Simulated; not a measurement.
Geometry relaxation of NaBI4 (part 1 of 2)

- system: NaBI4 (I-4, 6 atoms in the cell)
- method: DFT, r2SCAN+rVV10, plane waves, PAW, no spin polarisation

The structure was built on a prototype by a generator; it need not be a known phase. The geometry comes from this level: PBEsol. Figures and captions count atoms from 1; the log counts them from 0 in places.

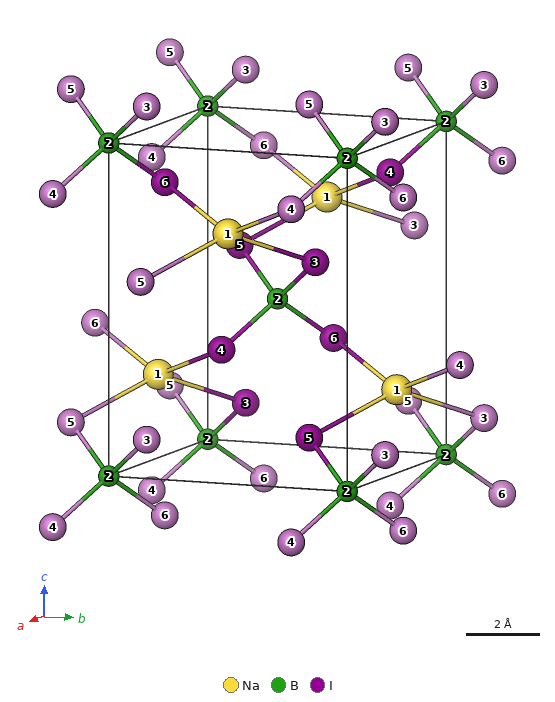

Figure 1. The starting structure (ball-and-stick view of the cell 2 times as large as that of the calculation, set on its symmetry axes, seen slightly off an axis; neighbours outside the cell are drawn fainter; atoms are numbered from 1 in the order of the input). An atom can appear more than once, as a periodic image.

The input
```yaml
crystal:
  lattice:
    - [-3.5485608452, 3.5485608452, 4.6349416535]
    - [3.5485608452, -3.5485608452, 4.6349416535]
    - [3.5485608452, 3.5485608452, -4.6349416535]
  atoms:
    - { symbol: Na, position: [0.25, 0.75, 0.5] }
    - { symbol: B, position: [0.0, 0.0, 0.0] }
    - { symbol: I, position: [0.354154408, 0.2794696702, 0.3628164311] }
    - { symbol: I, position: [0.7205303298, 0.0833467608, 1.0746847378] }
    - { symbol: I, position: [0.9166532392, 0.991337977, 0.6371835689] }
    - { symbol: I, position: [0.008662023, 0.645845592, -0.0746847378] }
kpoints:
  mp_grid: { grid: [6, 6, 6] }
hamiltonian:
  xc: r2scan
  dispersion: rvv10
scf:
  occupations: { method: fermi_dirac, width: 0.03 }
relax:
  f_tol: 0.01
  cell: {}
  max_steps: 120
output:
  write_density: true
  write_potential: true
  elf: true
  volumetric_format: npy
```

Launched with:
```bash
dft run input.yaml --threads 2 --pin off --max-ram 2211MiB --backend cpu --events-out ev --progress --plain --runs-dir out
```

Log
```
Engine: dft, aarch64-unknown-linux-gnu
Pseudopotentials: kind: paw
Pseudopotential: Na, paw, valence charge 9, recommended cutoff 500 eV (meta_gga), Na.paw
Pseudopotential: B, paw, valence charge 3, recommended cutoff 500 eV (meta_gga), B.paw
Pseudopotential: I, paw, valence charge 17, recommended cutoff 500 eV (meta_gga), I.paw
Functional definition: r2SCAN+rVV10
  parameter k0 = 0.174
  parameter k1 = 0.065
  parameter a1 = 4.9479
  exchange = r2scan_x(k0 = k0, k1 = k1, a1 = a1)
  correlation = r2scan_c + rvv10(11.95, 0.0093)
Crystal: 6 atoms, lattice volume = 233.458 Å³
Basis set: ecut = 500 eV, 5917 PW (Γ), exchange–correlation on 240×240×240 points (64 copies of the dense FFT grid, shifted against one another)
Bands: 48, of which v1, the nominal top of the filled ones, is band 40 counted from 1 (39 counted from 0)
Symmetry: 4 space group operations
Space group: I-4 (ITA 82), of the structure as read, at distance tolerance 6.2e-5 Å
k-points: 36 of 216 (time reversal used)
Non-local potential: Na, projectors of the file, l = 0: 3, l = 1: 2, l = 2: 1
Non-local potential: B, projectors of the file, l = 0: 2, l = 1: 2, l = 2: 1
Non-local potential: I, projectors of the file, l = 0: 2, l = 1: 2, l = 2: 2, l = 3: 2
PAW form: soft (Blöchl's): semilocal exchange-correlation on the pseudo side does not see the compensation charge
rVV10 density: all electrons in the spheres
PAW frozen core: Na, regenerated for the run's functional (the file was generated under x = pbe(κ = 0.804, μ = 0.2195149727645171), c = pbe(β = 0.06672455060314922))
PAW frozen core: B, regenerated for the run's functional (the file was generated under x = pbe(κ = 0.804, μ = 0.2195149727645171), c = pbe(β = 0.06672455060314922))
PAW frozen core: I, regenerated for the run's functional (the file was generated under x = pbe(κ = 0.804, μ = 0.2195149727645171), c = pbe(β = 0.06672455060314922))
PAW one-centre angular grid: Na, 302 points (default); XC on 339 of its mesh's 2595 points in the sphere
PAW one-centre angular grid: B, 302 points (default); XC on 160 Gauss nodes
PAW one-centre angular grid: I, 590 points (default); XC on 160 Gauss nodes
Initial density: superposition of atomic densities (neutral atoms: chi_scale 0, normalization atom), corrected by the library's trained network
Initial wavefunctions: pseudopotential atomic-orbital guess
Functional: x = r2scan, c = r2scan + rvv10(b = 11.95, C = 0.0093); τ floored in thin density (d = 2e-4 eV/Å³)
SCF iter   1: F=—  HF=-31751.238746 eV  |F-HF|=—  |Δ(HF+E_count)|=         —  Δρ=4.21e-3  dr2=5.17e-2  dr2_τ=5.59e-2  ethr=1.77e-3  ⟨swp⟩=8.6  Hψ=7741  notcnv=0  defer=20
preconditioner: auto → Resta (q_TF=auto, 2.282 Å⁻¹)  ε∞=2.7  [insulator: Δε(μ)=3.450 eV  Ē_g=10.407 eV  σ=0.030 eV  W_gap=1.00  n_scr=58 (ndim 8)  ℏωp=13.7 eV  f_vac=0.213  D(μ)=0.00/eV (n_scr^D=0)  ε∞_Penn≈2.7]
SCF iter   2: F=—  HF=-31751.273379 eV  |F-HF|=—  |Δ(HF+E_count)|=   3.46e-2  Δρ=1.49e-3  dr2=4.78e-3  dr2_τ=5.20e-4  ethr=6.46e-5  ⟨swp⟩=3.3  Hψ=3832  notcnv=0  defer=107
SCF iter   3: F=—  HF=-31751.273310 eV  |F-HF|=—  |Δ(HF+E_count)|=   6.90e-5  Δρ=5.14e-4  dr2=5.99e-4  dr2_τ=3.82e-5  ethr=5.97e-6  ⟨swp⟩=2.0  Hψ=3242  notcnv=0  defer=107
SCF iter   4: F=—  HF=-31751.273554 eV  |F-HF|=—  |Δ(HF+E_count)|=   2.44e-4  Δρ=1.44e-4  dr2=6.98e-5  dr2_τ=2.36e-6  ethr=7.48e-7  ⟨swp⟩=2.0  Hψ=2152  notcnv=0  defer=107
SCF iter   5: F=—  HF=-31751.273556 eV  |F-HF|=—  |Δ(HF+E_count)|=   1.75e-6  Δρ=2.95e-5  dr2=6.18e-6  dr2_τ=8.79e-8  ethr=8.72e-8  ⟨swp⟩=2.0  Hψ=2311  notcnv=0  defer=107
SCF iter   6: F=—  HF=-31751.273561 eV  |F-HF|=—  |Δ(HF+E_count)|=   5.46e-6  Δρ=9.86e-6  dr2=4.55e-7  dr2_τ=6.25e-9  ethr=7.72e-9  ⟨swp⟩=2.0  Hψ=2307  notcnv=0  defer=107
SCF iter   7: F=-31751.273562 eV  HF=-31751.273562 eV  |F-HF|=6.40e-9  |Δ(HF+E_count)|=   3.85e-7  Δρ=3.12e-6  dr2=3.02e-8  dr2_τ=4.33e-10  ethr=1.25e-10  ⟨swp⟩=10.0  Hψ=11165  notcnv=0
SCF 1 converged in 7 iterations: F = -31751.273562 eV  dr2 = 3.02e-8
  greatest PAW one-centre occupation: 1.000 electrons in one spin orbital (limit 2), on the Na atom at site 0 (counted from 0), in its partial waves of l = 0
relax step   1: F+E_penalty+E_count = -31751.27356161 eV  Δ(F+E_penalty+E_count) = +0.000e0 eV  max|allowed force component| = 1.284e-1 eV/Å  Δτ_max = 0.0000 Å  P = +0.260 GPa  Ω = 233.458 Å³  (7 SCF iters, dr2 threshold 1.00e-7 eV, accepted)
Crystal: 6 atoms, lattice volume = 236.677 Å³
Basis set: ecut = 500 eV, 6013 PW (Γ), exchange–correlation on 240×240×240 points (64 copies of the dense FFT grid, shifted against one another)
rVV10 density: all electrons in the spheres
Initial density: handed on by an earlier stage of this run
Initial wavefunctions: those handed on with the density
iter 1 solved again at ethr=2.58e-5 eV; its pass at ethr=3.10e-3 eV (dr2=2.06e-2 eV) is discarded
SCF iter   1: F=—  HF=-31751.205890 eV  |F-HF|=—  |Δ(HF+E_count)|=         —  Δρ=2.95e-3  dr2=2.08e-2  dr2_τ=1.55e-1  ethr=2.58e-5  ⟨swp⟩=4.0  Hψ=9028  notcnv=0
preconditioner: auto → Resta (q_TF=auto, 2.277 Å⁻¹)  ε∞=2.8  [insulator: Δε(μ)=3.310 eV  Ē_g=10.315 eV  σ=0.030 eV  W_gap=1.00  n_scr=58 (ndim 8)  ℏωp=13.7 eV  f_vac=0.215  D(μ)=0.00/eV (n_scr^D=0)  ε∞_Penn≈2.8]
SCF iter   2: F=—  HF=-31751.272037 eV  |F-HF|=—  |Δ(HF+E_count)|=   6.61e-2  Δρ=1.62e-3  dr2=3.99e-3  dr2_τ=1.10e-4  ethr=2.58e-5  ⟨swp⟩=3.4  Hψ=2903  notcnv=0
SCF iter   3: F=—  HF=-31751.273685 eV  |F-HF|=—  |Δ(HF+E_count)|=   1.65e-3  Δρ=4.49e-4  dr2=4.29e-4  dr2_τ=1.53e-5  ethr=4.99e-6  ⟨swp⟩=2.0  Hψ=2511  notcnv=0
SCF iter   4: F=—  HF=-31751.273823 eV  |F-HF|=—  |Δ(HF+E_count)|=   1.38e-4  Δρ=1.01e-4  dr2=2.96e-5  dr2_τ=5.70e-7  ethr=5.37e-7  ⟨swp⟩=2.0  Hψ=2276  notcnv=0
SCF iter   5: F=—  HF=-31751.273845 eV  |F-HF|=—  |Δ(HF+E_count)|=   2.13e-5  Δρ=2.69e-5  dr2=3.25e-6  dr2_τ=5.80e-8  ethr=3.70e-8  ⟨swp⟩=2.0  Hψ=2398  notcnv=0
SCF iter   6: F=-31751.273847 eV  HF=-31751.273847 eV  |F-HF|=1.63e-7  |Δ(HF+E_count)|=   2.33e-6  Δρ=6.41e-6  dr2=1.84e-7  dr2_τ=2.51e-9  ethr=7.50e-10  ⟨swp⟩=11.0  Hψ=12346  notcnv=0
SCF 2 converged in 6 iterations: F = -31751.273847 eV  dr2 = 1.84e-7
relax step   2: F+E_penalty+E_count = -31751.27384721 eV  Δ(F+E_penalty+E_count) = -2.856e-4 eV  max|allowed force component| = 7.114e-2 eV/Å  Δτ_max = 0.0731 Å  P = -0.280 GPa  Ω = 236.677 Å³  energy of the carried Pulay correction = -3.652e-4 eV  (6 SCF iters, dr2 threshold 6.00e-7 eV, accepted)
Crystal: 6 atoms, lattice volume = 233.453 Å³
rVV10 density: all electrons in the spheres
iter 1 solved again at ethr=6.20e-6 eV; its pass at ethr=3.10e-3 eV (dr2=4.96e-3 eV) is discarded
SCF iter   1: F=—  HF=-31751.278752 eV  |F-HF|=—  |Δ(HF+E_count)|=         —  Δρ=1.46e-3  dr2=5.16e-3  dr2_τ=3.79e-2  ethr=6.20e-6  ⟨swp⟩=2.9  Hψ=9745  notcnv=0
preconditioner: auto → Resta (q_TF=auto, 2.282 Å⁻¹)  ε∞=2.8  [insulator: Δε(μ)=3.302 eV  Ē_g=10.362 eV  σ=0.030 eV  W_gap=1.00  n_scr=58 (ndim 8)  ℏωp=13.7 eV  f_vac=0.208  D(μ)=0.00/eV (n_scr^D=0)  ε∞_Penn≈2.8]
SCF iter   2: F=—  HF=-31751.283535 eV  |F-HF|=—  |Δ(HF+E_count)|=   4.78e-3  Δρ=8.41e-4  dr2=1.24e-3  dr2_τ=2.88e-5  ethr=6.20e-6  ⟨swp⟩=3.0  Hψ=3916  notcnv=0
SCF iter   3: F=—  HF=-31751.283914 eV  |F-HF|=—  |Δ(HF+E_count)|=   3.79e-4  Δρ=2.14e-4  dr2=1.57e-4  dr2_τ=5.47e-6  ethr=1.56e-6  ⟨swp⟩=2.0  Hψ=2359  notcnv=0
SCF iter   4: F=—  HF=-31751.283900 eV  |F-HF|=—  |Δ(HF+E_count)|=   1.38e-5  Δρ=6.26e-5  dr2=9.37e-6  dr2_τ=4.55e-7  ethr=1.97e-7  ⟨swp⟩=2.0  Hψ=2160  notcnv=0
SCF iter   5: F=—  HF=-31751.283907 eV  |F-HF|=—  |Δ(HF+E_count)|=   7.09e-6  Δρ=2.13e-5  dr2=1.34e-6  dr2_τ=4.51e-8  ethr=1.17e-8  ⟨swp⟩=2.0  Hψ=2318  notcnv=0
SCF iter   6: F=-31751.283908 eV  HF=-31751.283908 eV  |F-HF|=4.92e-8  |Δ(HF+E_count)|=   1.09e-6  Δρ=4.33e-6  dr2=6.71e-8  dr2_τ=1.74e-9  ethr=5.44e-10  ⟨swp⟩=10.8  Hψ=11516  notcnv=0
SCF 3 converged in 6 iterations: F = -31751.283908 eV  dr2 = 6.71e-8
relax step   3: F+E_penalty+E_count = -31751.28390850 eV  Δ(F+E_penalty+E_count) = -1.006e-2 eV  max|allowed force component| = 2.583e-2 eV/Å  Δτ_max = 0.0358 Å  P = -0.045 GPa  Ω = 233.453 Å³  energy of the carried Pulay correction = +6.051e-7 eV  (6 SCF iters, dr2 threshold 4.35e-7 eV, accepted)
Crystal: 6 atoms, lattice volume = 233.854 Å³
Basis set: ecut = 500 eV, 5965 PW (Γ), exchange–correlation on 240×240×240 points (64 copies of the dense FFT grid, shifted against one another)
rVV10 density: all electrons in the spheres
iter 1 solved again at ethr=2.21e-7 eV; its pass at ethr=3.10e-3 eV (dr2=1.76e-4 eV) is discarded
SCF iter   1: F=—  HF=-31751.283538 eV  |F-HF|=—  |Δ(HF+E_count)|=         —  Δρ=3.54e-4  dr2=1.59e-4  dr2_τ=8.05e-4  ethr=2.21e-7  ⟨swp⟩=3.0  Hψ=8211  notcnv=0
preconditioner: auto → Resta (q_TF=auto, 2.282 Å⁻¹)  ε∞=2.8  [insulator: Δε(μ)=3.343 eV  Ē_g=10.375 eV  σ=0.030 eV  W_gap=1.00  n_scr=58 (ndim 8)  ℏωp=13.7 eV  f_vac=0.211  D(μ)=0.00/eV (n_scr^D=0)  ε∞_Penn≈2.8]
SCF iter   2: F=—  HF=-31751.284136 eV  |F-HF|=—  |Δ(HF+E_count)|=   5.97e-4  Δρ=1.61e-4  dr2=3.26e-5  dr2_τ=1.05e-6  ethr=1.99e-7  ⟨swp⟩=3.0  Hψ=3456  notcnv=0
SCF iter   3: F=—  HF=-31751.284111 eV  |F-HF|=—  |Δ(HF+E_count)|=   2.50e-5  Δρ=3.94e-5  dr2=2.90e-6  dr2_τ=7.38e-8  ethr=4.08e-8  ⟨swp⟩=2.0  Hψ=2302  notcnv=0
SCF iter   4: F=—  HF=-31751.284112 eV  |F-HF|=—  |Δ(HF+E_count)|=   1.25e-6  Δρ=8.84e-6  dr2=1.59e-7  dr2_τ=3.96e-9  ethr=3.62e-9  ⟨swp⟩=2.0  Hψ=2304  notcnv=0
SCF iter   5: F=-31751.284112 eV  HF=-31751.284112 eV  |F-HF|=2.33e-9  |Δ(HF+E_count)|=   4.83e-8  Δρ=2.12e-6  dr2=1.12e-8  dr2_τ=1.76e-10  ethr=5.21e-11  ⟨swp⟩=9.9  Hψ=10885  notcnv=0
SCF 4 converged in 5 iterations: F = -31751.284112 eV  dr2 = 1.12e-8
relax step   4: F+E_penalty+E_count = -31751.28411183 eV  Δ(F+E_penalty+E_count) = -2.033e-4 eV  max|allowed force component| = 7.821e-3 eV/Å  Δτ_max = 0.0051 Å  P = +0.023 GPa  Ω = 233.854 Å³  energy of the carried Pulay correction = -4.519e-5 eV  (5 SCF iters, dr2 threshold 4.17e-8 eV, accepted)
rVV10 density: all electrons in the spheres
Initial wavefunctions: pseudopotential atomic-orbital guess (no wavefunctions were taken with the density)
iter 1 solved again at ethr=9.92e-7 eV; its pass at ethr=3.10e-3 eV (dr2=7.94e-4 eV) is discarded
SCF iter   1: F=—  HF=-31751.284190 eV  |F-HF|=—  |Δ(HF+E_count)|=         —  Δρ=5.65e-6  dr2=1.59e-8  dr2_τ=3.67e-9  ethr=9.92e-7  ⟨swp⟩=3.8  Hψ=11422  notcnv=0
eigensolver tolerance schedule: the retry pair's looser diagonalisation over-reported the residual by 49994.23 of it (diagonalisation noise at an unbounded share of the residual, at the tolerance the schedule requests for it); recorded, not acted on — ethr = c·dr2/N_el stays at c = 1.0e-1
preconditioner: auto → Resta (q_TF=auto, 2.282 Å⁻¹)  ε∞=2.8  [insulator: Δε(μ)=3.343 eV  Ē_g=10.377 eV  σ=0.030 eV  W_gap=1.00  n_scr=58 (ndim 8)  ℏωp=13.7 eV  f_vac=0.211  D(μ)=0.00/eV (n_scr^D=0)  ε∞_Penn≈2.8]
SCF iter   2: F=—  HF=-31751.284160 eV  |F-HF|=—  |Δ(HF+E_count)|=   3.04e-5  Δρ=3.12e-6  dr2=9.47e-9  dr2_τ=7.28e-9  ethr=1.98e-11  ⟨swp⟩=3.9  Hψ=4983  notcnv=0
SCF iter   3: F=—  HF=-31751.284160 eV  |F-HF|=—  |Δ(HF+E_count)|=   4.62e-8  Δρ=1.86e-6  dr2=3.38e-9  dr2_τ=2.68e-9  ethr=1.18e-11  ⟨swp⟩=2.0  Hψ=3168  notcnv=0
SCF iter   4: F=—  HF=-31751.284160 eV  |F-HF|=—  |Δ(HF+E_count)|=   3.17e-8  Δρ=4.60e-7  dr2=3.23e-10  dr2_τ=2.42e-11  ethr=4.23e-12  ⟨swp⟩=2.0  Hψ=3168  notcnv=0
SCF iter   5: F=—  HF=-31751.284160 eV  |F-HF|=—  |Δ(HF+E_count)|=  7.64e-11  Δρ=3.14e-7  dr2=1.50e-10  dr2_τ=1.54e-11  ethr=1.00e-12  ⟨swp⟩=1.0  Hψ=1728  notcnv=0
SCF iter   6: F=-31751.284160 eV  HF=-31751.284160 eV  |F-HF|=0.00e0  |Δ(HF+E_count)|=  5.46e-11  Δρ=1.18e-7  dr2=1.79e-11  dr2_τ=8.99e-13  ethr=1.00e-12  ⟨swp⟩=7.2  Hψ=9137  notcnv=0
SCF 5 converged in 6 iterations: F = -31751.284160 eV  dr2 = 1.79e-11
relax step   5: F+E_penalty+E_count = -31751.28415974 eV  Δ(F+E_penalty+E_count) = -4.792e-5 eV  max|allowed force component| = 7.786e-3 eV/Å  Δτ_max = 0.0000 Å  P = +0.023 GPa  Ω = 233.854 Å³  stress off target by 2.49e-2 GPa  SCF on the basis re-selected at this cell (its energy is not comparable with the rows above)  (6 SCF iters)
```

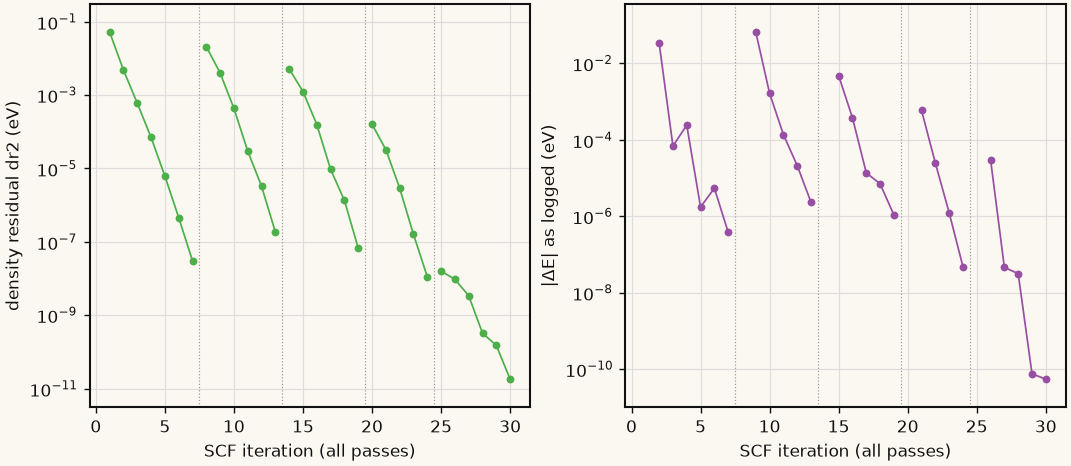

Figure 2. Convergence of the self-consistent field: density residual dr2 and size of the energy change against the SCF iteration. The dotted lines part the SCF passes of the relaxation: geometry steps, rejected trials and re-solves on a re-selected basis. The 5 passes take 5 to 7 iterations each, 30 in all.

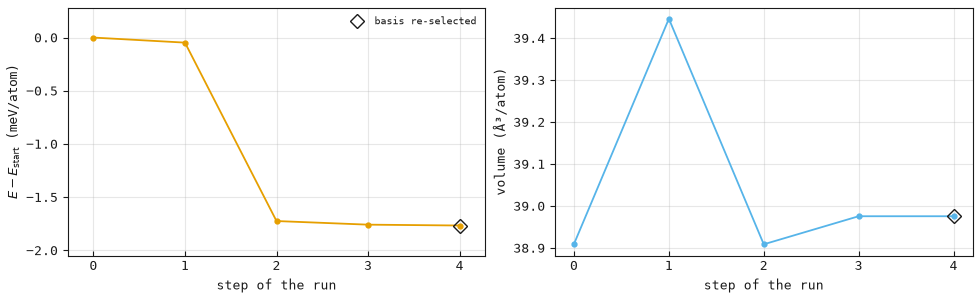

Figure 3. Progress of the relaxation, step by step (the first geometry is step 0 here and step 1 in the log).

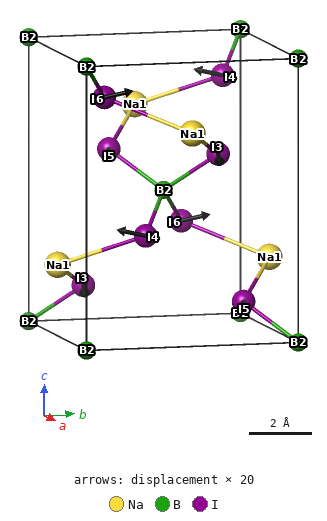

Figure 4. The starting structure with the displacements as black arrows, magnified 20 times (ball-and-stick view of the cell 2 times as large as that of the calculation, set on its symmetry axes, seen slightly off an axis). The largest moves relative to the cell, 0.049 Å, are those of I3, I4, I5 and I6. Na and B stay in place. Cell: a = b 7.097 → 7.103 Å (+0.1 %), c stays at 9.270 Å. Volume +0.2 %. Among the contacts that change: Na1–I3 3.150 → 3.113 Å, B2–I3 2.243 → 2.253 Å. The space group stays I-4 (No. 82). After 3 geometry steps the energy has fallen by 1.8 meV per atom. Largest force component: 0.13 eV/Å at the start, 0.0078 eV/Å at the end. The pressure goes from 0.26 to 0.02 GPa. A last SCF at the same geometry on a re-selected plane-wave basis shifts the energy by next to nothing (0.0 meV per atom). (Atoms are counted from 1 in the order of the input.)

```
basis re-selected at this cell: Δ(F+E_penalty+E_count) = -4.792e-5 eV, ΔP = +0.000 GPa vs the last step (what re-selecting the basis moved, of the pressure what is left beyond the Pulay correction that the steps carried, after the strain that the cell walked since its last selection, with what the two solves' SCF thresholds leave and, on support functions, any second-order correction that the steps lacked; it is no measure of the basis error at this ecutwfc). This SCF's stress stands 2.49e-2 GPa from its target on what of the cell is left free (relax.cell.stress_tol is 5.00e-2 GPa) and its largest allowed force component is 7.79e-3 eV/Å (relax.f_tol is 1.00e-2 eV/Å): within both
SCF converged after 6 iterations
Free energy (F): -31751.284160 eV
Harris-Foulkes:  -31751.284160 eV  (|F-HF|=0.00e0)
Internal energy: -31751.284160 eV  (E = F + TS)
E sigma→0 (E₀):  -31751.284160 eV
Fermi energy:    4.279242 eV
```

The r2SCAN+rVV10 relaxation behind this (6 atoms in its input) took 3.3 min (wall time) on 2 threads of Arm Neoverse V2, with a peak memory of 1.5 GiB. The host was shared, so the time is rough. The program was a development build.
